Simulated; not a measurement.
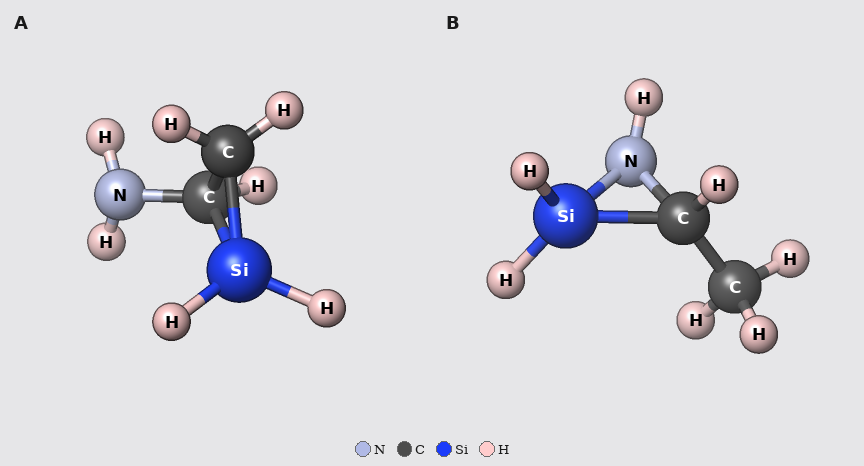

2 stationary structures of one formula. Geometries: PBE0-D4/def2-TZVP. Electronic energies: CCSD(T)/CBS (MP2 limit from def2-TZVPP and def2-QZVPP plus CCSD(T) − MP2), without zero-point energy.

Rank them by energy, lowest first.

B is lowest (a minimum); A lies 10.6 kcal/mol above it (a minimum). A is `N[C@H]1C[SiH2]1`, B is `C[C@H]1N[SiH2]1`.
